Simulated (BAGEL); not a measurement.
# GeH3S (SMILES [S][GeH3]) at UHF/6-31G(d) (density fitting with qzvpp-jkfit, spherical functions)

Aim: the vertical doublet–quartet gap of GeH3S at UHF/6-31G* (density fitting with qzvpp-jkfit, spherical functions), from 2 runs. 

The calculation is run with BAGEL 1.2.2.

## (1) The system as given

The species is GeH3S (5 atoms), meant as a doublet with charge 0. As SMILES, `[S][GeH3]`. The shape is that of a PBE0-D4/def2-TZVP optimisation.

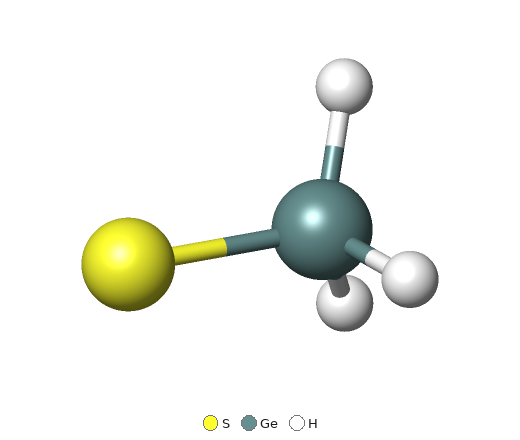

The structure, seen from a chosen angle (sulfur yellow, germanium teal, hydrogen white).

## (2) The energy at UHF/6-31G(d) (density fitting with qzvpp-jkfit, spherical functions)

The input, job.json:

```json
{ "bagel": [

{
  "title": "molecule",
  "basis": "6-31gs.json",
  "df_basis": "qzvpp-jkfit",
  "angstrom": true,
  "geometry": [
    { "atom": "S", "xyz": [       1.402000,      -0.324400,       1.480500 ] },
    { "atom": "Ge", "xyz": [      -0.107800,       0.003300,      -0.099700 ] },
    { "atom": "H", "xyz": [      -1.018500,       1.187500,       0.257300 ] },
    { "atom": "H", "xyz": [       0.717800,       0.325900,      -1.356400 ] },
    { "atom": "H", "xyz": [      -0.943600,      -1.265900,      -0.323200 ] }
  ]
},

{
  "title": "uhf",
  "charge": 0,
  "nopen": 1
},

{
  "title": "print",
  "file": "orbitals.molden",
  "orbitals": true
}

]}
```

The basis set 6-31G* is read from a file made from the Basis Set Exchange's data (not shown).

On the command line:

```sh
BAGEL_NUM_THREADS=1 BAGEL job.json > job.out
```

The program printed:

```text
* using 1 threads per process

  ===============================================================
  ===============================================================

  *** Geometry ***

  { "atom" : "S", "xyz" : [      2.649396,     -0.613027,      2.797740 ] },
  { "atom" : "Ge", "xyz" : [     -0.203712,      0.006236,     -0.188406 ] },
  { "atom" : "H", "xyz" : [     -1.924686,      2.244050,      0.486227 ] },
  { "atom" : "H", "xyz" : [      1.356445,      0.615862,     -2.563225 ] },
  { "atom" : "H", "xyz" : [     -1.783146,     -2.392204,     -0.610759 ] },

  Number of auxiliary basis functions:      448

  Since a DF basis is specified, we compute 2- and 3-index integrals:
    o Being stored without compression. Storage requirement is 0.011 GB

  Number of basis functions:       56
  Number of electrons      :       51

    * METHOD: MOLECULE                             0.19

  *** Open-shell HF ***

  === Nuclear Repulsion ===
   164.5744073843

      * DIIS with orbital gradients will be used.

  === UHF iteration (6-31gs.json) ===
      0      -2474.27209997          0.01554773           0.08
      1      -2474.31332149          0.00618185           0.08
      2      -2474.31968958          0.00315953           0.08
      3      -2474.32071181          0.00119754           0.08
      4      -2474.32106488          0.00021959           0.08
      5      -2474.32109384          0.00007800           0.07
      6      -2474.32110486          0.00003747           0.07
      7      -2474.32110823          0.00002604           0.07
      8      -2474.32111004          0.00000876           0.07
      9      -2474.32111008          0.00000416           0.07
     10      -2474.32111020          0.00000222           0.08
     11      -2474.32111026          0.00000084           0.07
     12      -2474.32111027          0.00000031           0.08
     13      -2474.32111028          0.00000014           0.07
     14      -2474.32111028          0.00000007           0.07
     15      -2474.32111028          0.00000005           0.07
     16      -2474.32111028          0.00000003           0.07
     17      -2474.32111028          0.00000002           0.07
     18      -2474.32111028          0.00000001           0.08
     19      -2474.32111028          0.00000001           0.07
    * SCF iteration converged.

    * S^2 (UHF) is 0.7577

    * Permanent dipole moment:
           (    0.487270,    -0.096022,     0.468729) a.u.

    * METHOD: UHF                                  1.67

    * METHOD: PRINT                                0.01

  ===============================================================
```

It took 2 s on 1 thread of Arm Neoverse V1, shared host; peak memory 0.085 GiB.

## (3) The quartet at the same level

The input, calc.json:

```json
{ "bagel" : [

{
  "title" : "molecule",
  "basis" : "6-31gs.json",
  "df_basis" : "qzvpp-jkfit",
  "angstrom" : true,
  "geometry" : [
    { "atom" : "S", "xyz" : [    1.402000,   -0.324400,    1.480500 ] },
    { "atom" : "Ge", "xyz" : [   -0.107800,    0.003300,   -0.099700 ] },
    { "atom" : "H", "xyz" : [   -1.018500,    1.187500,    0.257300 ] },
    { "atom" : "H", "xyz" : [    0.717800,    0.325900,   -1.356400 ] },
    { "atom" : "H", "xyz" : [   -0.943600,   -1.265900,   -0.323200 ] }
  ]
},
{
  "title" : "uhf",
  "nopen" : 3
},
{
  "title" : "print",
  "file" : "orbitals.molden",
  "orbitals" : true
}

]}
```

The basis set 6-31G* is read from a file made from the Basis Set Exchange's data (not shown).

On the command line:

```sh
BAGEL_NUM_THREADS=1 BAGEL calc.json > calc.out
```

The program printed:

```text
* using 1 threads per process

  ===============================================================
  ===============================================================

  *** Geometry ***

  { "atom" : "S", "xyz" : [      2.649396,     -0.613027,      2.797740 ] },
  { "atom" : "Ge", "xyz" : [     -0.203712,      0.006236,     -0.188406 ] },
  { "atom" : "H", "xyz" : [     -1.924686,      2.244050,      0.486227 ] },
  { "atom" : "H", "xyz" : [      1.356445,      0.615862,     -2.563225 ] },
  { "atom" : "H", "xyz" : [     -1.783146,     -2.392204,     -0.610759 ] },

  Number of auxiliary basis functions:      448

  Since a DF basis is specified, we compute 2- and 3-index integrals:
    o Being stored without compression. Storage requirement is 0.011 GB

  Number of basis functions:       56
  Number of electrons      :       51

    * METHOD: MOLECULE                             0.20

  *** Open-shell HF ***

  === Nuclear Repulsion ===
   164.5744073843

      * DIIS with orbital gradients will be used.

  === UHF iteration (6-31gs.json) ===
      0      -2474.06616740          0.01271365           0.08
      1      -2474.11254400          0.00541617           0.08
      2      -2474.12206643          0.00239305           0.08
      3      -2474.12512654          0.00130740           0.08
      4      -2474.12595370          0.00042463           0.08
      5      -2474.12611536          0.00019565           0.08
      6      -2474.12621259          0.00007969           0.08
      7      -2474.12623990          0.00005096           0.08
      8      -2474.12625071          0.00003367           0.08
      9      -2474.12625286          0.00002010           0.08
     10      -2474.12625331          0.00001079           0.08
     11      -2474.12625369          0.00000667           0.08
     12      -2474.12625395          0.00000365           0.08
     13      -2474.12625406          0.00000169           0.08
     14      -2474.12625407          0.00000070           0.08
     15      -2474.12625408          0.00000035           0.08
     16      -2474.12625408          0.00000018           0.08
     17      -2474.12625408          0.00000008           0.08
     18      -2474.12625408          0.00000004           0.07
     19      -2474.12625408          0.00000003           0.08
     20      -2474.12625408          0.00000002           0.07
     21      -2474.12625408          0.00000001           0.08
    * SCF iteration converged.

    * S^2 (UHF) is 3.7624

    * Permanent dipole moment:
           (   -0.930058,     0.191408,    -0.929479) a.u.

    * METHOD: UHF                                  1.87

    * METHOD: PRINT                                0.01

  ===============================================================
```

It took 2.2 s on 1 thread of Arm Neoverse V1, shared host; peak memory 0.085 GiB.

## (4) Outcome

At UHF/6-31G* (density fitting with qzvpp-jkfit, spherical functions):

| quantity | value |
| --- | --- |
| doublet: total energy | -2474.32111 Eh |
| doublet: dipole moment | 1.74 D |
| doublet: ⟨S²⟩ | 0.758 |
| quartet: total energy | -2474.12625 Eh |
| quartet: dipole moment | 3.38 D |
| quartet: ⟨S²⟩ | 3.762 |
| vertical energy of the quartet above the doublet | 5.302 eV |

**Reading.** At this shape the quartet lies 5.30 eV (512 kJ/mol) above the doublet.
